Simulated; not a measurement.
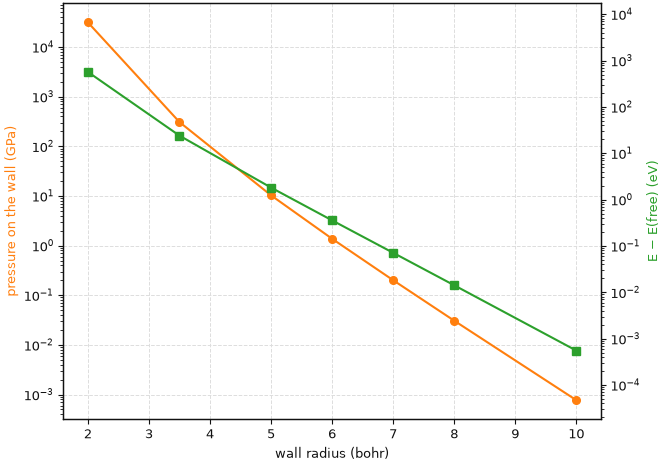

System: atomic copernicium (Cn), configuration [Rn] 5f14 6d10 7s2. It is put inside a hard spherical wall of varying radius. Level of theory: scalar-relativistic Kohn-Sham, PBE, spin-polarised, spherical densities, point nucleus. Computed with the in-house radial solver. The plot shows the pressure on the wall (left axis) and the energy above the free species (right axis).

**How do pressure and energy grow as the wall closes in?**

The pressure grows from 0.00077 GPa at 10 bohr through 1.4 GPa at 6 bohr to 31000 GPa at 2 bohr, and the energy above the free species from 0.000552 eV through 0.357 eV to 568.8 eV. The pressure is −dE/dV with V = 4πR³/3.

Run times: 9 timed runs behind this needed 0.33 to 0.53 s of wall time each (median 0.37 s), on one thread (processor not recorded).
